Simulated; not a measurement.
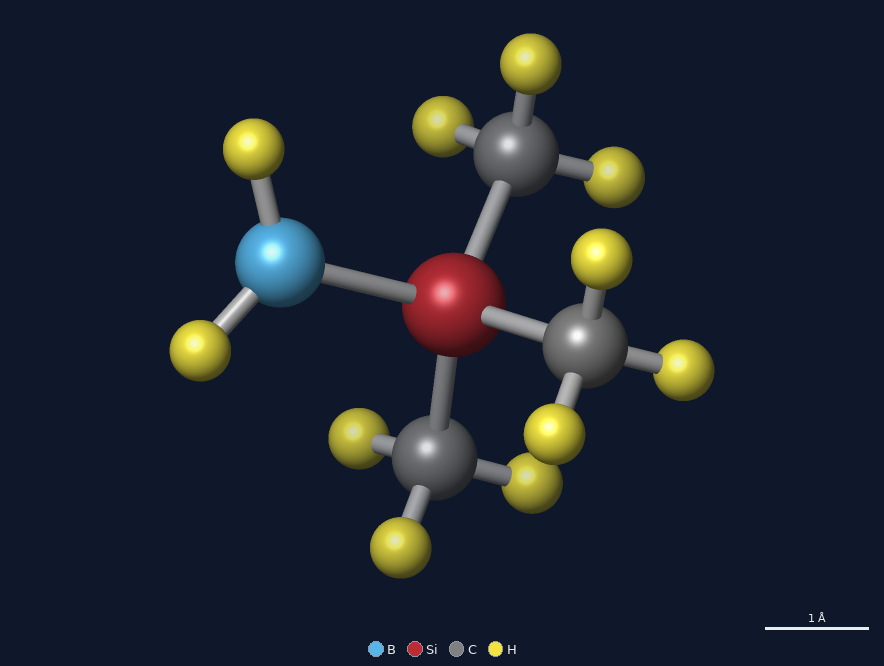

Starting geometry of the run.

Input:

```yaml
crystal:
  periodic: [false, false, false]
  atoms:
    - {symbol: B, position_ang: [0.130896, 1.829120, -1.047907]}
    - {symbol: Si, position_ang: [-0.032110, 0.069488, -0.080666]}
    - {symbol: C, position_ang: [1.223640, 0.164391, 1.327300]}
    - {symbol: C, position_ang: [0.397092, -1.392611, -1.181742]}
    - {symbol: C, position_ang: [-1.746104, -0.185451, 0.648674]}
    - {symbol: H, position_ang: [-0.500786, 2.794008, -0.719078]}
    - {symbol: H, position_ang: [0.913782, 1.993164, -1.941439]}
    - {symbol: H, position_ang: [1.196603, -0.763089, 1.907496]}
    - {symbol: H, position_ang: [1.004938, 0.990862, 2.007756]}
    - {symbol: H, position_ang: [2.241570, 0.294353, 0.952025]}
    - {symbol: H, position_ang: [-0.305118, -1.484714, -2.014479]}
    - {symbol: H, position_ang: [0.366622, -2.328738, -0.616747]}
    - {symbol: H, position_ang: [1.399772, -1.284611, -1.603006]}
    - {symbol: H, position_ang: [-2.507876, -0.244433, -0.133149]}
    - {symbol: H, position_ang: [-1.790293, -1.113536, 1.225891]}
    - {symbol: H, position_ang: [-2.015329, 0.639201, 1.313469]}
basis:
  gaussian: {orbitals: "6-31G*"}
hamiltonian: {xc: {name: r2SCAN}}
md: {timestep: 0.5 fs, n_steps: 50, ensemble: nvt_langevin, temperature: 1500, initial_velocities: maxwell_boltzmann, friction: 0.01, seed: 49}
```

It was started with:

```sh
dft run in.yaml --threads 4 --pin off --events-out ev --progress --plain --max-ram 10444MiB
```

What the program printed (its end):

```
mean field -11838.35853543 eV, -435.0516518493 hartree, gradient 1.2e-5 eV, S^2 0.000000; 1 other end points of the search recorded, 0 dependent functions left out
the calculation of the forces begins
reference -11838.35854418 eV, -435.0516521710 hartree; 24, 24 occupied and 77, 77 virtual orbitals, 1340 factors
md step    50: t =    25.00 fs  T =  1132.8 K  F+E_penalty+E_count = -11838.35853543 eV  E_kin = 2.342799 eV  (30 SCF iters)
Total energy: -11838.35854418 eV, -435.0516521710 hartree
Atom 0 at     0.205341     1.733431    -1.170102 Å, force     1.098965     0.200613     2.344263 eV/Å
Atom 1 at     0.080629    -0.010459    -0.091892 Å, force    -2.516035    -0.251371    -1.141477 eV/Å
Atom 2 at     1.402014     0.160694     1.248263 Å, force    -1.825230    -1.136807     1.507050 eV/Å
Atom 3 at     0.310648    -1.597037    -1.231475 Å, force     0.206112     3.362135    -2.617426 eV/Å
Atom 4 at    -1.708368    -0.070800     0.741537 Å, force     2.117295     0.101076     3.799837 eV/Å
Atom 5 at    -0.298256     2.698263    -0.632406 Å, force    -0.603466    -0.156144    -0.592274 eV/Å
Atom 6 at     1.255437     2.071207    -1.616815 Å, force     0.081157    -0.135351    -1.018378 eV/Å
Atom 7 at     0.950743     0.090764     2.315999 Å, force     0.554237     0.390302    -1.733806 eV/Å
Atom 8 at     1.893320     1.097231     1.100091 Å, force     1.023901     0.506847     0.192873 eV/Å
Atom 9 at     1.990573    -0.746479     1.140126 Å, force     0.902404     0.191906    -0.037172 eV/Å
Atom 10 at    -0.423867    -1.585028    -2.156029 Å, force     0.382851    -1.140478     2.505183 eV/Å
Atom 11 at     0.730149    -2.426007    -0.712162 Å, force    -0.669783    -1.561266     0.142371 eV/Å
Atom 12 at     1.145619    -1.307421    -1.925028 Å, force     0.311660     0.142938     0.831919 eV/Å
Atom 13 at    -2.502303     0.330450     0.186582 Å, force    -1.290632     0.290070    -1.260031 eV/Å
Atom 14 at    -1.879817    -1.133647     1.052118 Å, force    -0.311609     0.675721    -0.320145 eV/Å
Atom 15 at    -1.782783     0.561187     1.808526 Å, force     0.538174    -1.480191    -2.602788 eV/Å
Dipole moment:     0.097689    -0.106512    -0.030229 e Å
```

Self-consistency was reached.

The run behind this (16 atoms in its input) took 2 min of wall time on 4 threads of Arm Neoverse V1. The host was shared, and the program was a development build.
